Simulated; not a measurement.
## Geometry relaxation, with input and output: GaCl$_{2}$O (charge −1)

- system: GaCl$_{2}$O, charge −1
- method: wB97X-V/def2-SVP, RKS

The geometry comes from this level: PBE0-D4/def2-TZVP. Figures and captions count atoms from 1; the log counts them from 0 in places.

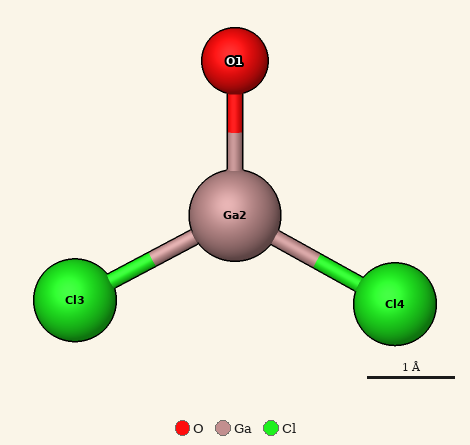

*The starting structure (ball-and-stick view, seen on its broad side; atoms are numbered from 1 in the order of the input). Sticks mark near contacts.*

Bond lengths as drawn: Cl–Ga 2.11 Å and Ga–O 1.79 Å.

**Results in brief**

| quantity | value |
| --- | --- |
| outcome | converged |
| total energy | −2919.708788 hartree |
| basis functions | 82 |
| largest force | 0.014 eV/Å |
| SCF solution under orbital rotations | stable |
| hardware | 1 thread of Arm Neoverse V2, 24 GiB of memory available, shared host |
| wall time | 45 s |
| peak memory | 0.25 GiB |

**The input**
```yaml
crystal:
  periodic: [false, false, false]
  atoms:
    - symbol: O
      position_ang: [0.746300, 1.055700, 1.312100]
    - symbol: Ga
      position_ang: [0.035800, 0.016900, 0.034200]
    - symbol: Cl
      position_ang: [0.760400, -1.952900, -0.180900]
    - symbol: Cl
      position_ang: [-1.486800, 0.819800, -1.185700]
basis:
  gaussian: {orbitals: def2-SVP}
total_charge: -1
hamiltonian: {xc: {name: wB97X-V}}
relax: {}
```

Command:
```bash
dft run molecule.yaml --threads 1 --pin off --max-ram 3480MiB --events-out events.jsonl --progress --plain --runs-dir runs
```

**The program's output**
```
The last accepted step is kept in runs//last_step.txt (removed where the run ends without a failure and the disk answers)
Functional definition: wB97X-V
  name "wB97X-V"
  parameter omega = 0.3/bohr
  parameter cx = 0.167
  parameter cx1 = 0.603
  parameter cx2 = 1.194
  parameter css0 = 0.556
  parameter css1 = -0.257
  parameter cos0 = 1.219
  parameter cos1 = -1.850
  parameter b = 6.0
  parameter c = 0.01
  exchange = spin_sum(e_x_unif_sr(omega)*poly(b97_u_x, 1 - cx, cx1, cx2)) + cx*exact_x_sr(omega) + exact_x_lr(omega)
  correlation = spin_sum(e_c_pw_same_spin*poly(b97_u_same, css0, css1))
      + integral(e_c_pw_opposite_spin*poly(b97_u_opposite, cos0, cos1)) + vv10(b, c)
810 factors; integrals over basis functions are off by at most 2.2e-4 eV
219 factors; integrals over basis functions are off by at most 1.2e-6 eV
mean field evaluation 1: about -79443.1238 eV, gradient 5.0e1 eV
mean field evaluation 2: about -79418.3038 eV, gradient 1.2e2 eV
mean field evaluation 4: about -79448.7044 eV, gradient 5.6e0 eV
mean field evaluation 8: about -79448.7489 eV, gradient 5.2e-2 eV
mean field evaluation 16: about -79448.7489 eV, gradient 2.9e-5 eV
mean field -79448.74891129 eV, -2919.6876701939 hartree, gradient 2.9e-5 eV, S^2 0.000000; 0 other end points of the search recorded, 0 dependent functions left out
the calculation of the forces begins
reference -79448.74890961 eV, -2919.6876701319 hartree; 37, 37 occupied and 45, 45 virtual orbitals, 810 factors
relax step   1: F+E_penalty+E_count = -79448.74891129 eV  Δ(F+E_penalty+E_count) = +0.000e0 eV  max|allowed force component| = 4.020e0 eV/Å  Δτ_max = 0.0000 Å  (27 SCF iters, accepted)
these checks for a lower state are left out or cut short: starts, cluster_reference, orbital_swaps, neighbouring_geometries, increment
810 factors; integrals over basis functions are off by at most 3.2e-4 eV
219 factors; integrals over basis functions are off by at most 1.1e-6 eV
mean field -79449.27876018 eV, -2919.7071417814 hartree, gradient 8.9e-6 eV, S^2 0.000000; 0 other end points of the search recorded, 0 dependent functions left out
the calculation of the forces begins
reference -79449.27875854 eV, -2919.7071417209 hartree; 37, 37 occupied and 45, 45 virtual orbitals, 810 factors
relax step   2: F+E_penalty+E_count = -79449.27876018 eV  Δ(F+E_penalty+E_count) = -5.298e-1 eV  max|allowed force component| = 1.270e0 eV/Å  Δτ_max = 0.1735 Å  (34 SCF iters, accepted)
these checks for a lower state are left out or cut short: starts, cluster_reference, orbital_swaps, neighbouring_geometries, increment
811 factors; integrals over basis functions are off by at most 4.3e-4 eV
219 factors; integrals over basis functions are off by at most 1.1e-6 eV
mean field -79449.31805545 eV, -2919.7085858559 hartree, gradient 1.3e-5 eV, S^2 0.000000; 0 other end points of the search recorded, 0 dependent functions left out
the calculation of the forces begins
reference -79449.31805381 eV, -2919.7085857957 hartree; 37, 37 occupied and 45, 45 virtual orbitals, 811 factors
relax step   3: F+E_penalty+E_count = -79449.31805545 eV  Δ(F+E_penalty+E_count) = -3.930e-2 eV  max|allowed force component| = 3.856e-1 eV/Å  Δτ_max = 0.0651 Å  (32 SCF iters, accepted)
these checks for a lower state are left out or cut short: starts, cluster_reference, orbital_swaps, neighbouring_geometries, increment
810 factors; integrals over basis functions are off by at most 4.0e-4 eV
219 factors; integrals over basis functions are off by at most 1.1e-6 eV
mean field evaluation 32: about -79449.3205 eV, gradient 7.1e-3 eV
mean field -79449.32347724 eV, -2919.7087851030 hartree, gradient 8.6e-5 eV, S^2 0.000000; 0 other end points of the search recorded, 0 dependent functions left out
the calculation of the forces begins
reference -79449.32347560 eV, -2919.7087850426 hartree; 37, 37 occupied and 45, 45 virtual orbitals, 810 factors
relax step   4: F+E_penalty+E_count = -79449.32347724 eV  Δ(F+E_penalty+E_count) = -5.422e-3 eV  max|allowed force component| = 1.623e-2 eV/Å  Δτ_max = 0.0309 Å  (30 SCF iters, accepted)
these checks for a lower state are left out or cut short: starts, cluster_reference, orbital_swaps, neighbouring_geometries, increment
810 factors; integrals over basis functions are off by at most 4.0e-4 eV
219 factors; integrals over basis functions are off by at most 1.1e-6 eV
mean field -79449.32356621 eV, -2919.7087883723 hartree, gradient 1.9e-5 eV, S^2 0.000000; 0 other end points of the search recorded, 0 dependent functions left out
the calculation of the forces begins
reference -79449.32356456 eV, -2919.7087883120 hartree; 37, 37 occupied and 45, 45 virtual orbitals, 810 factors
relax step   5: F+E_penalty+E_count = -79449.32356621 eV  Δ(F+E_penalty+E_count) = -8.896e-5 eV  max|allowed force component| = 9.825e-3 eV/Å  Δτ_max = 0.0058 Å  (26 SCF iters, accepted)
```

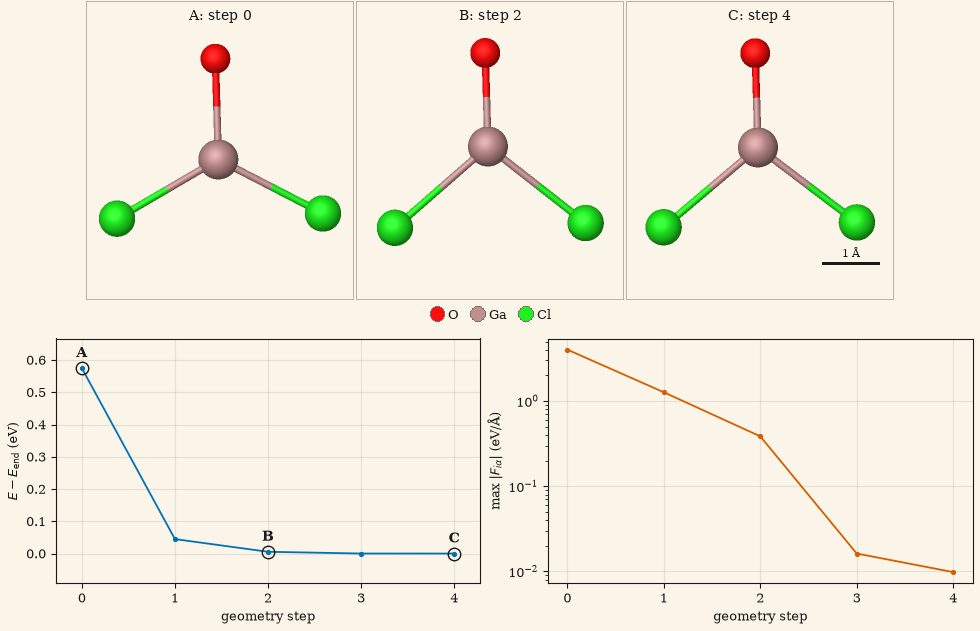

*Frames of the relaxation (ball-and-stick view, seen at a tilt) above the curves, on which the letters mark them (the first geometry is step 0 here and step 1 in the log).*

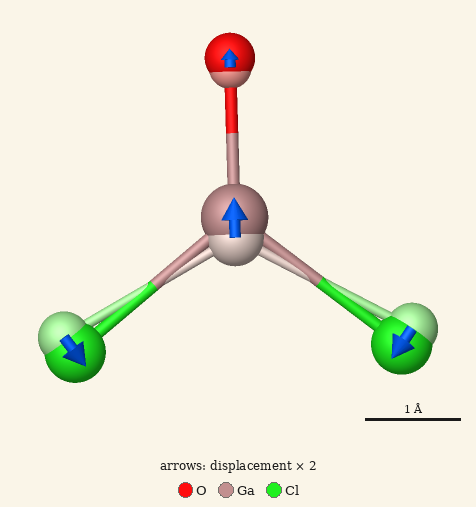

*Start (faint) and end (solid) with the displacements as blue arrows, magnified 2 times (ball-and-stick view, seen at a tilt). The two geometries are laid on each other by the best rigid fit.*

Over 4 geometry steps the energy falls by 0.575 eV. Largest force component: 4 eV/Å at the start, 0.0098 eV/Å at the end. The largest move after the best rigid fit is that of Ga2, 0.21 Å. By element the largest moves are Ga 0.21 Å, Cl 0.19 Å, O 0.10 Å. Among the contacts that change: O1–Ga2 1.794 → 1.678 Å, Ga2–Cl3 2.110 → 2.219 Å. Among the angles that change: Cl3–Ga2–Cl4 123.0° → 103.3°, O1–Ga2–Cl3 118.5° → 128.4°. (Atoms are counted from 1 in the order of the input.)

```
810 factors; integrals over basis functions are off by at most 4.0e-4 eV
219 factors; integrals over basis functions are off by at most 1.1e-6 eV
mean field -79449.32356621 eV, -2919.7087883723 hartree, gradient 1.9e-5 eV, S^2 0.000000; 1 other end points of the search recorded, 0 dependent functions left out
the calculation of the forces begins
reference -79449.32356456 eV, -2919.7087883120 hartree; 37, 37 occupied and 45, 45 virtual orbitals, 810 factors
Total energy: -79449.32356456 eV, -2919.7087883120 hartree
Atom 0 at     0.785432     1.112974     1.382479 Å, force    -0.005425    -0.007951    -0.009825 eV/Å
Atom 1 at     0.120588     0.140829     0.186727 Å, force     0.003882     0.005711     0.007129 eV/Å
Atom 2 at     0.629515    -1.958472    -0.323179 Å, force     0.001017     0.000819     0.001458 eV/Å
Atom 3 at    -1.479835     0.644169    -1.266327 Å, force     0.000527     0.001421     0.001238 eV/Å
Dipole moment:    -0.258921    -0.378603    -0.465703 e Å
```

**Trajectory as extended XYZ (Å, eV, eV/Å), 5 frames, from step=1 to step=5**
```
4
Properties=species:S:1:pos:R:3:forces:R:3 step=1 energy=-79448.74891
O     0.7463    1.0557    1.3121   -1.2296  -1.7975  -2.2116
Ga    0.0358    0.0169    0.0342    2.2353   3.2663   4.0195
Cl    0.7604   -1.9529   -0.1809    0.1714  -1.5661  -0.6024
Cl   -1.4868    0.8198   -1.1857   -1.1771   0.0973  -1.2056
4
Properties=species:S:1:pos:R:3:forces:R:3 step=2 energy=-79449.27876
O     0.7873    1.1158    1.3859   -0.6225  -0.9104  -1.1196
Ga    0.1045    0.1173    0.1579    0.7060   1.0321   1.2696
Cl    0.6582   -1.9748   -0.3008   -0.0630  -0.0345  -0.0844
Cl   -1.4944    0.6812   -1.2633   -0.0206  -0.0872  -0.0656
4
Properties=species:S:1:pos:R:3:forces:R:3 step=3 energy=-79449.31805
O     0.7869    1.1151    1.3852    0.1961   0.2869   0.3527
Ga    0.1271    0.1504    0.1985   -0.2145  -0.3138  -0.3856
Cl    0.6115   -1.9471   -0.3366    0.0566  -0.0451   0.0376
Cl   -1.4699    0.6210   -1.2673   -0.0381   0.0719  -0.0047
4
Properties=species:S:1:pos:R:3:forces:R:3 step=4 energy=-79449.32348
O     0.7841    1.1110    1.3801    0.0090   0.0131   0.0162
Ga    0.1195    0.1393    0.1849   -0.0061  -0.0091  -0.0113
Cl    0.6337   -1.9604   -0.3197   -0.0111   0.0099  -0.0068
Cl   -1.4816    0.6496   -1.2655    0.0082  -0.0139   0.0018
4
Properties=species:S:1:pos:R:3:forces:R:3 step=5 energy=-79449.32357
O     0.7854    1.1130    1.3825   -0.0054  -0.0080  -0.0098
Ga    0.1206    0.1408    0.1867    0.0039   0.0057   0.0071
Cl    0.6295   -1.9585   -0.3232    0.0010   0.0008   0.0015
Cl   -1.4798    0.6442   -1.2663    0.0005   0.0014   0.0012
```

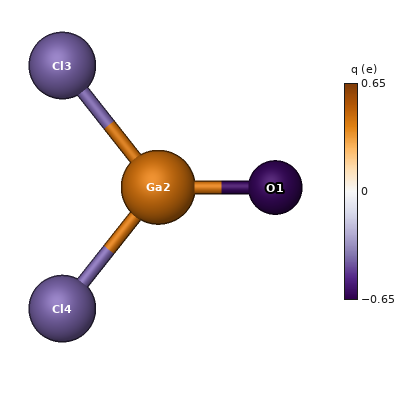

*Mulliken charges, as the colour of each atom (ball-and-stick view, seen on its broad side; atoms are numbered from 1 in the order of the input).*

By element: O −0.62, Ga +0.45 and Cl −0.42 e.
